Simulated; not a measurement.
**Work function of Ba(100): what the settings cost and change**

Aim: the work function of Ba(100) against thickness and vacuum, with the cost.

Calculated with an electronic-structure code; plane-wave DFT, PBE, built-in PAW.

## (1) The starting structure

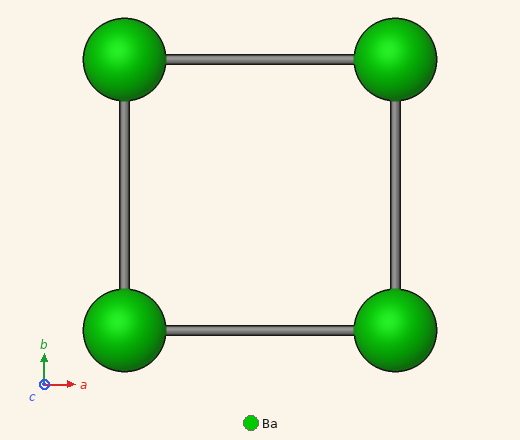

The cell as given, from above (barium green). 2×2×1 cells are drawn.

The cell holds 1 atom: 1 Ba. Its edges and angles: a = 5.020 Å, b = 5.020 Å, c = 18.000 Å, α = 90.0°, β = 90.0°, γ = 90.0°. Vacuum lies along c.

## (2) Slab, setting 1 layer

A work function rests on the faint tail of the density, so the SCF threshold is tight. The slab grows from one layer, at fixed mesh and 18 Å of vacuum; then the vacuum is varied on one slab.

input.yaml

```yaml
crystal:
  lattice:
    - [5.02, 0.0, 0.0]
    - [0.0, 5.02, 0.0]
    - [0.0, 0.0, 18.0]
  atoms:
    - { symbol: Ba, position: [0.5, 0.5, 0.5] }
kpoints:
  mp_grid: { grid: [8, 8, 1] }
hamiltonian:
  xc: pbe
scf:
  occupations: { method: fermi_dirac, width: 0.1 }
  convergence: { dr2_threshold: 1.0e-09 }
efield:
  axis: 3
  dipole_correction: true
  ramp_position: 0.97
  ramp_width: 0.06
output:
  write_potential: true
  write_density: true
  volumetric_format: npy
  elf: true
```

The run is started by

```bash
$ dft run input.yaml --threads 2 --pin off --max-ram 3072MiB --backend cpu --events-out ev --progress --plain --runs-dir out
```

Numbers of over 12 decimals in the logs are rounded to 6 here.

The log of the run:

```text
Engine: dft, aarch64-unknown-linux-gnu
Pseudopotentials: kind: paw
Pseudopotential: Ba, paw, valence charge 10, recommended cutoff 420 eV (normal), Ba.paw
Functional definition: PBE
  parameter kappa = 0.804
  parameter beta = 0.066725
  exchange = pbe_x(kappa = kappa, mu = beta*pi^2/3)
  correlation = pbe_c(beta = beta)
Crystal: 1 atoms, lattice volume = 453.607 Å³
Basis set: ecut = 420 eV, 8905 PW (Γ)
Bands: 9, of which v1, the nominal top of the filled ones, is band 5 counted from 1 (4 counted from 0)
Symmetry: 8 space group operations
k-points: 15 of 64
Non-local potential: Ba, projectors of the file, l = 0: 3, l = 1: 2, l = 2: 2, l = 3: 2
PAW form: soft (Blöchl's): semilocal exchange-correlation on the pseudo side does not see the compensation charge
PAW one-centre angular grid: Ba, 194 points (default); XC on 64 Gauss nodes
Initial density: superposition of atomic densities (neutral atoms: chi_scale 0, normalization atom), corrected by the library's trained network
Initial wavefunctions: pseudopotential atomic-orbital guess
Functional: x = pbe(κ = 0.804, μ = 0.219515), c = pbe(β = 0.066725)
SCF iter   1: F=—  HF=-5948.444121 eV  |F-HF|=—  |Δ(HF+E_count)|=         —  Δρ=7.93e-4  dr2=8.44e-3  ethr=1.77e-3  p=-0.000 e·Å  D=-9.78e-16 V/Å  ΔV_dip=0.00 eV  dr2_dipole=8.24e-10  V_vac-E_F(+/−)=2.44/2.44 eV  ⟨swp⟩=9.3  Hψ=1487  notcnv=0
efield: sawtooth ramp at fractional position 0.9700 (set: `efield.ramp_position`, or a place that a band, a saddle search or an elastic batch's reference lends), width 0.0600; the density the first Hamiltonian is built on has a dipole p = -0.000 e·Å; the dipole correction subtracts the counter field D = -9.78e-16 V/Å, which shifts the + side's vacuum level by +0.00 eV against the − side's; the planar-averaged density in the ramp window peaks in size at 6.3e-6 e/Å³
preconditioner: auto → LDOS  [metal: Δε(μ)=0.138 eV  Ē_g=1.526 eV  σ=0.100 eV  W_gap=0.33  n_scr=28 (ndim 8)  ℏωp=2.5 eV  f_vac=0.626  D(μ)=2.25/eV (n_scr^D=4)  β→1.0]
SCF iter   2: F=—  HF=-5948.446694 eV  |F-HF|=—  |Δ(HF+E_count)|=   2.57e-3  Δρ=4.09e-4  dr2=1.87e-3  ethr=8.44e-5  p=0.000 e·Å  D=3.21e-6 V/Å  ΔV_dip=-0.00 eV  dr2_dipole=5.29e-9  V_vac-E_F(+/−)=2.40/2.40 eV  ⟨swp⟩=2.7  Hψ=363  notcnv=0
SCF iter   3: F=—  HF=-5948.446847 eV  |F-HF|=—  |Δ(HF+E_count)|=   1.52e-4  Δρ=2.06e-4  dr2=2.76e-4  ethr=1.87e-5  p=-0.000 e·Å  D=-7.84e-6 V/Å  ΔV_dip=0.00 eV  dr2_dipole=1.36e-8  V_vac-E_F(+/−)=2.38/2.38 eV  ⟨swp⟩=2.0  Hψ=209  notcnv=0
SCF iter   4: F=—  HF=-5948.446824 eV  |F-HF|=—  |Δ(HF+E_count)|=   2.32e-5  Δρ=4.98e-5  dr2=1.82e-5  ethr=2.76e-6  p=0.000 e·Å  D=3.68e-6 V/Å  ΔV_dip=-0.00 eV  dr2_dipole=1.97e-9  V_vac-E_F(+/−)=2.36/2.36 eV  ⟨swp⟩=2.2  Hψ=239  notcnv=0
SCF iter   5: F=—  HF=-5948.446833 eV  |F-HF|=—  |Δ(HF+E_count)|=   9.90e-6  Δρ=1.32e-5  dr2=2.17e-6  ethr=1.82e-7  p=-0.000 e·Å  D=-2.74e-6 V/Å  ΔV_dip=0.00 eV  dr2_dipole=2.19e-9  V_vac-E_F(+/−)=2.37/2.37 eV  ⟨swp⟩=2.1  Hψ=155  notcnv=0
SCF iter   6: F=—  HF=-5948.446832 eV  |F-HF|=—  |Δ(HF+E_count)|=   9.52e-7  Δρ=4.43e-6  dr2=1.36e-7  ethr=2.17e-8  p=0.000 e·Å  D=4.03e-6 V/Å  ΔV_dip=-0.00 eV  dr2_dipole=3.70e-9  V_vac-E_F(+/−)=2.37/2.37 eV  ⟨swp⟩=3.0  Hψ=259  notcnv=0
SCF iter   7: F=—  HF=-5948.446827 eV  |F-HF|=—  |Δ(HF+E_count)|=   5.59e-6  Δρ=1.17e-6  dr2=2.25e-8  ethr=1.36e-9  p=-0.000 e·Å  D=-1.35e-6 V/Å  ΔV_dip=0.00 eV  dr2_dipole=4.80e-10  V_vac-E_F(+/−)=2.37/2.37 eV  ⟨swp⟩=2.9  Hψ=228  notcnv=0
SCF iter   8: F=—  HF=-5948.446827 eV  |F-HF|=—  |Δ(HF+E_count)|=   1.07e-9  Δρ=4.31e-7  dr2=3.46e-9  ethr=2.25e-10  p=0.000 e·Å  D=5.07e-7 V/Å  ΔV_dip=-0.00 eV  dr2_dipole=4.30e-11  V_vac-E_F(+/−)=2.37/2.37 eV  ⟨swp⟩=2.2  Hψ=172  notcnv=0
SCF iter   9: F=-5948.446827 eV  HF=-5948.446827 eV  |F-HF|=1.46e-10  |Δ(HF+E_count)|=  2.60e-10  Δρ=1.15e-7  dr2=2.49e-10  ethr=1.00e-11  p=-0.000 e·Å  D=-8.44e-8 V/Å  ΔV_dip=0.00 eV  dr2_dipole=2.34e-12  V_vac-E_F(+/−)=2.37/2.37 eV  ⟨swp⟩=2.7  Hψ=407  notcnv=0
SCF 1 converged in 9 iterations: F = -5948.446827 eV  dr2 = 2.49e-10
  greatest PAW one-centre occupation: 0.959 electrons in one spin orbital (limit 2), on the Ba atom at site 0 (counted from 0), in its partial waves of l = 0
WARN: The output density's exchange-correlation potential varies sharply where the density is thin. Do not read a vacuum level from v_tot or v_xc, or from such a field of the output density. On a cell that repeats whose density bears no net charge and no dipole along the vacuum's axis use v_es (v_loc + v_h of the components); under efield.dipole_correction with no amplitude use v_es + v_field, which holds any externa [...]
SCF converged after 9 iterations
Free energy (F): -5948.446827 eV
Harris-Foulkes:  -5948.446827 eV  (|F-HF|=1.46e-10)
Internal energy: -5948.362546 eV  (E = F + TS)
E sigma→0 (E₀):  -5948.404687 eV
Entropy (-TS):   -0.084280 eV (-84.280 meV/atom)
Fermi energy:    -1.048131 eV
Dipole field:    D = 0.000001 V/Å  (p = 0.000003 e·Å, saw-weighted, corrected)
Work function:   Φ+ = 2.3680 eV   Φ− = 2.3680 eV
Levels:          The Fermi level and band energies are counted from a zero that moves with the ramp; work functions are not
--- Per-component energies (eV) ---
  E_band       = -165.866217
  E_kinetic    = 163.197353
  E_local      = -1295.442157  (includes V_loc(G=0)·N_el)
  E_nonlocal   = 56.782254
  E_hartree    = 537.842533
  E_xc         = -164.211316
  E_vxc        = -130.431440  (∫ρ·V_xc dr)
  E_paw        = -5225.681371  (= ΣΔE_a)
  E_vpaw       = -35.657754  (= ΣTr[D̂ρ^β])
  E_aug_tail   = -0.000002  (compensation charges beyond the density's cutoff)
  E_efield     = 0.000000  (sawtooth field / dipole correction)
  E_vefield    = 0.000000  (∫n·V_field dr)
  E_ewald      = -20.849841
  E_smearing   = -0.084280  (= −TS)
  E_closure    = -0.000000  (closes the sum)
  Σ components = -5948.446827   (vs F -5948.446827, Δ=0.00e0)
--- Band table (eV; the first three rows and the last of 15) ---
  k-point 0: bands = ["-31.4652", "-16.7003", "-16.4631", "-16.4631", "-2.8318", "-0.9161", "-0.6075", "-0.5795", "0.5367"]
  k-point 1: bands = ["-31.4649", "-16.6994", "-16.4729", "-16.4624", "-2.7083", "-0.8554", "-0.6213", "-0.5241", "0.4870"]
  k-point 2: bands = ["-31.4641", "-16.6973", "-16.4964", "-16.4605", "-2.3693", "-0.7244", "-0.6889", "-0.3800", "0.4911"]
  k-point 14: bands = ["-31.4606", "-16.6887", "-16.5225", "-16.5225", "-1.1873", "-0.4514", "-0.4514", "-0.1317", "0.5978"]
```

The job ended after 17 s (2 threads of Arm Neoverse N1, shared host; peak memory 0.47 GiB).

Reading the cycles: dr2 is the Hartree energy of the density residual (eV), the measure of convergence; HF is the Harris–Foulkes estimate of the energy, which meets the free energy F at convergence.

This step gave:

```yaml
energy_at_zero_smearing: -5948.4047 eV
work_function_upper_face: 2.368 eV
```

Running mean over 2.51 Å of the planar mean; the ramp of the sawtooth is left out. The electron's electrostatic potential energy less the Fermi level by z:

```csv
z (Å),electron's electrostatic potential energy less the Fermi level (eV)
3,2.37
4,2.36
5,2.32
6,2.13
7,1.17
8,-1.61
9,-3.15
10,-1.61
11,1.17
12,2.13
13,2.32
14,2.36
15,2.37
```

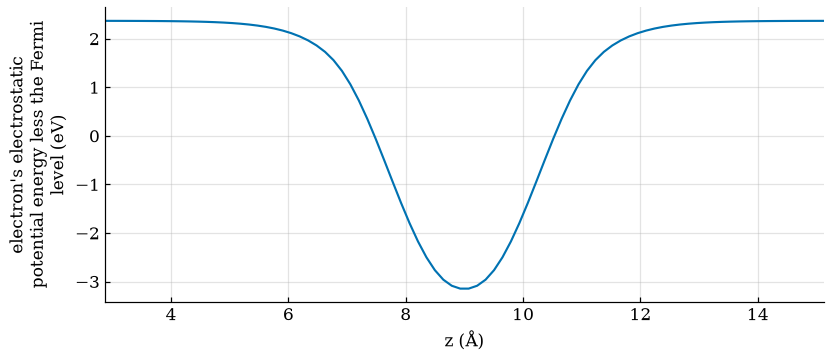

Electron's electrostatic potential energy less the Fermi level against z.

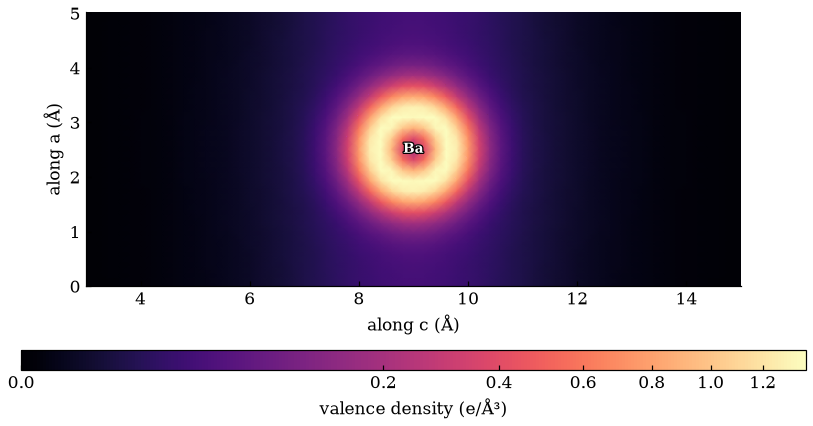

Valence density in the ca plane at fractional y = 0.500, with atoms of Ba within 0.2 Å of it. It is the smooth field of the valence electrons, not physical close to the nuclei. The colour scale is stretched toward low values. The far vacuum is left out of the map.

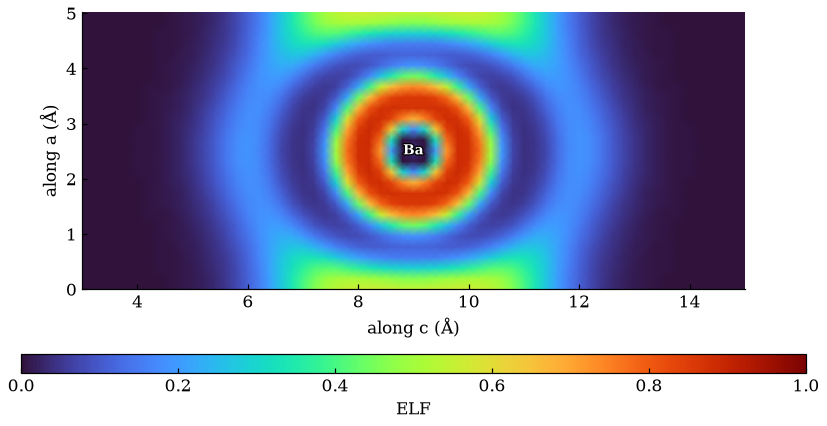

ELF in the ca plane at fractional y = 0.500, with atoms of Ba within 0.2 Å of it. It is the smooth field of the valence electrons, not physical close to the nuclei. The far vacuum is left out of the map.

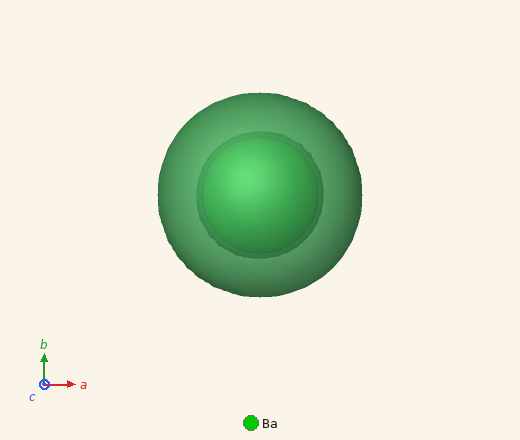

Surface of ELF = 0.81.

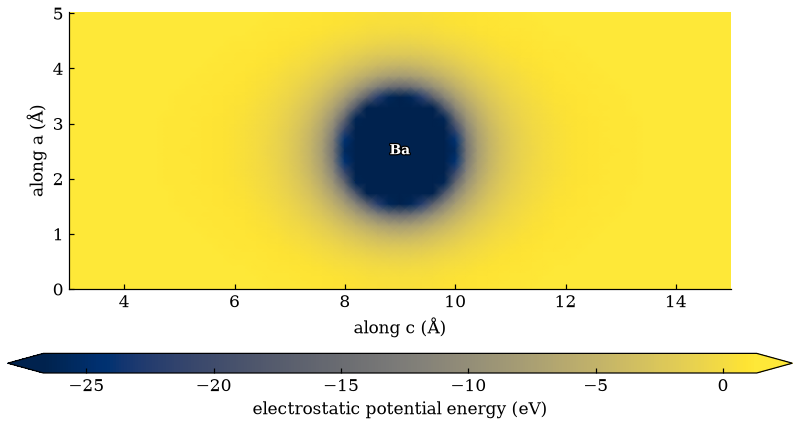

Electrostatic potential energy in the ca plane at fractional y = 0.500, with atoms of Ba within 0.2 Å of it. With pseudopotentials it is smooth inside the atoms' cores, unlike the true potential. The far vacuum is left out of the map.

The work function is 2.368 eV.

## (3) Run, 2 atoms

System of this step: Ba(100). The cell holds 2 atoms: 2 Ba. Cell: a = 5.020 Å, b = 5.020 Å, c = 20.510 Å, α = 90.0°, β = 90.0°, γ = 90.0°. Vacuum lies along c.

input.yaml, the sections that differ from step 2:

```yaml
crystal:
  lattice:
    - [5.02, 0.0, 0.0]
    - [0.0, 5.02, 0.0]
    - [0.0, 0.0, 20.51]
  atoms:
    - { symbol: Ba, position: [0.5, 0.5, 0.4388103364] }
    - { symbol: Ba, position: [0.0, 0.0, 0.5611896636] }
output:
  write_potential: true
  write_density: true
  volumetric_format: npy
# kpoints, hamiltonian, scf, efield: as in step 2
```

The log of the run:

```text
[...]
Crystal: 2 atoms, lattice volume = 516.860 Å³
Basis set: ecut = 420 eV, 10145 PW (Γ)
Bands: 14, of which v1, the nominal top of the filled ones, is band 10 counted from 1 (9 counted from 0)
Symmetry: 8 space group operations
k-points: 15 of 64
[...]
k-point 0: bands = [... 6 lower, -14.6528, -14.6528, -2.3456, -0.9275, -0.3661, 0.3536, 0.6405, 1.2928]
  k-point 1: bands = [... 6 lower, -14.6638, -14.6577, -2.2172, -0.8513, -0.3031, 0.4064, 0.6416, 1.2508]
  k-point 2: bands = [... 6 lower, -14.6889, -14.6719, -1.8607, -0.7283, -0.0940, 0.5080, 0.5711, 1.1869]
  k-point 14: bands = [... 6 lower, -14.6872, -14.6872, -0.4408, -0.4407, 0.1354, 0.1354, 1.1356, 1.1356]
[key lines of the parts left out:]
SCF converged after 8 iterations
Free energy (F): -11898.100767 eV
Fermi energy:    -0.229498 eV
Dipole field:    D = -0.000001 V/Å  (p = -0.000002 e·Å, saw-weighted, corrected)
Work function:   Φ+ = 2.3318 eV   Φ− = 2.3318 eV
```

It took 20 s on 2 threads; peak memory 0.54 GiB; 31 s of CPU time.

The work function is 2.332 eV, -0.036 eV from the run “1 layer”, at 1.4 times its CPU time.

## (4) Slab, 3 atoms

System of this step: Ba(100). The cell holds 3 atoms: 3 Ba. Cell: a = 5.020 Å, b = 5.020 Å, c = 23.020 Å, α = 90.0°, β = 90.0°, γ = 90.0°. Vacuum lies along c.

input.yaml, the sections that differ from step 3:

```yaml
crystal:
  lattice:
    - [5.02, 0.0, 0.0]
    - [0.0, 5.02, 0.0]
    - [0.0, 0.0, 23.02]
  atoms:
    - { symbol: Ba, position: [0.0, 0.0, 0.3909643788] }
    - { symbol: Ba, position: [0.5, 0.5, 0.5] }
    - { symbol: Ba, position: [0.0, 0.0, 0.6090356212] }
# kpoints, hamiltonian, scf, efield, output: as in step 3
```

The log of the run:

```text
[...]
Crystal: 3 atoms, lattice volume = 580.113 Å³
Basis set: ecut = 420 eV, 11377 PW (Γ)
Bands: 19, of which v1, the nominal top of the filled ones, is band 15 counted from 1 (14 counted from 0)
Symmetry: 8 space group operations
k-points: 15 of 64
[...]
k-point 1: bands = [... 11 lower, -13.4351, -1.7905, -0.8046, 0.0315, 0.2060, 0.9307, 1.0357, 1.3344, ... 4 higher]
  k-point 2: bands = [... 11 lower, -13.4387, -1.4173, -0.5722, 0.0909, 0.4466, 0.9369, 1.0627, 1.5021, ... 4 higher]
  k-point 14: bands = [... 11 lower, -13.4900, -0.0374, -0.0169, 0.6524, 0.8864, 0.8864, 1.0013, 1.0013, ... 4 higher]
[key lines of the parts left out:]
SCF converged after 8 iterations
Free energy (F): -17847.693664 eV
Fermi energy:    0.422035 eV
Dipole field:    D = 0.000003 V/Å  (p = 0.000009 e·Å, saw-weighted, corrected)
Work function:   Φ+ = 2.3526 eV   Φ− = 2.3527 eV
```

Run time: 40 s. Hardware: 2 threads; peak memory 0.66 GiB.

The work function is 2.353 eV, +0.021 eV from the run “2 layers”, at 2.0 times its CPU time.

## (5) Run, 4 atoms

System of this step: Ba(100). The cell holds 4 atoms: 4 Ba. Cell: a = 5.020 Å, b = 5.020 Å, c = 25.530 Å, α = 90.0°, β = 90.0°, γ = 90.0°. Vacuum lies along c.

input.yaml, the sections that differ from step 4:

```yaml
crystal:
  lattice:
    - [5.02, 0.0, 0.0]
    - [0.0, 5.02, 0.0]
    - [0.0, 0.0, 25.53]
  atoms:
    - { symbol: Ba, position: [0.5, 0.5, 0.3525264395] }
    - { symbol: Ba, position: [0.0, 0.0, 0.4508421465] }
    - { symbol: Ba, position: [0.5, 0.5, 0.5491578535] }
    - { symbol: Ba, position: [0.0, 0.0, 0.6474735605] }
# kpoints, hamiltonian, scf, efield, output: as in step 4
```

The log of the run:

```text
[...]
Crystal: 4 atoms, lattice volume = 643.366 Å³
Basis set: ecut = 420 eV, 12593 PW (Γ)
Bands: 24, of which v1, the nominal top of the filled ones, is band 20 counted from 1 (19 counted from 0)
Symmetry: 8 space group operations
k-points: 15 of 64
[...]
k-point 0: bands = [... 16 lower, -1.5171, -0.7915, 0.1758, 0.5335, 0.5743, 1.0541, 1.6611, 1.7015, ... 4 higher]
  k-point 1: bands = [... 16 lower, -1.3803, -0.6826, 0.2410, 0.5958, 0.6684, 1.0953, 1.6473, 1.7476, ... 4 higher]
  k-point 2: bands = [... 16 lower, -0.9965, -0.3966, 0.3320, 0.6825, 0.9045, 1.2632, 1.5538, 1.8326, ... 4 higher]
  k-point 14: bands = [... 16 lower, 0.3683, 0.3683, 1.0486, 1.0486, 1.3638, 1.3638, 1.4790, 1.4790, ... 4 higher]
[key lines of the parts left out:]
SCF converged after 9 iterations
Free energy (F): -23797.242880 eV
Fermi energy:    0.948728 eV
Dipole field:    D = -0.000000 V/Å  (p = -0.000001 e·Å, saw-weighted, corrected)
Work function:   Φ+ = 2.3604 eV   Φ− = 2.3604 eV
```

The job ended after 58 s (2 threads; peak memory 0.75 GiB).

The work function is 2.360 eV, +0.008 eV from the run “3 layers”, at 1.4 times its CPU time.

## (6) Slab, 5 atoms

System of this step: Ba(100). The cell holds 5 atoms: 5 Ba. Cell: a = 5.020 Å, b = 5.020 Å, c = 28.040 Å, α = 90.0°, β = 90.0°, γ = 90.0°. Vacuum lies along c.

input.yaml, the sections that differ from step 5:

```yaml
crystal:
  lattice:
    - [5.02, 0.0, 0.0]
    - [0.0, 5.02, 0.0]
    - [0.0, 0.0, 28.04]
  atoms:
    - { symbol: Ba, position: [0.0, 0.0, 0.3209700428] }
    - { symbol: Ba, position: [0.5, 0.5, 0.4104850214] }
    - { symbol: Ba, position: [0.0, 0.0, 0.5] }
    - { symbol: Ba, position: [0.5, 0.5, 0.5895149786] }
    - { symbol: Ba, position: [0.0, 0.0, 0.6790299572] }
# kpoints, hamiltonian, scf, efield, output: as in step 5
```

The log of the run:

```text
[...]
Crystal: 5 atoms, lattice volume = 706.619 Å³
Basis set: ecut = 420 eV, 13849 PW (Γ)
Bands: 30, of which v1, the nominal top of the filled ones, is band 25 counted from 1 (24 counted from 0)
Symmetry: 8 space group operations
k-points: 15 of 64
[...]
k-point 0: bands = [... 21 lower, -0.6098, 0.1927, 0.8849, 0.9565, 0.9629, 1.3018, 1.9600, 2.0966, ... 6 higher]
  k-point 1: bands = [... 21 lower, -0.4922, 0.2741, 0.9381, 1.0179, 1.0637, 1.3646, 1.9351, 2.1201, ... 6 higher]
  k-point 2: bands = [... 21 lower, -0.1740, 0.4500, 0.9541, 1.1363, 1.2903, 1.5980, 1.9096, 2.1361, ... 6 higher]
  k-point 14: bands = [... 21 lower, 0.7213, 1.2348, 1.3223, 1.7119, 1.8030, 1.8030, 1.8938, 1.8938, ... 6 higher]
[key lines of the parts left out:]
SCF converged after 8 iterations
Free energy (F): -29746.807819 eV
Fermi energy:    1.376238 eV
Dipole field:    D = -0.000000 V/Å  (p = -0.000001 e·Å, saw-weighted, corrected)
Work function:   Φ+ = 2.3690 eV   Φ− = 2.3690 eV
```

The job ended after 71 s (2 threads; peak memory 0.87 GiB; 1.9 min of CPU time).

The work function is 2.369 eV, +0.009 eV from the run “4 layers”, at 1.4 times its CPU time.

(Part 1 of 2 ends here.)

[Logs are printed without paths, hosts, clocks, repeated set-up lines and the standing remarks that a program may print on its own settings, such as how far it seeks lower states.]

[Hosts, paths, dates, database ids (printed as entryN), source tags and the programs' standing remarks are cut or masked in the printed files.]

[Maps of the electrostatic potential energy from the program leave out the sawtooth potential of an applied field or a dipole correction, so their vacuum need not be flat; planar profiles and work functions include it.]
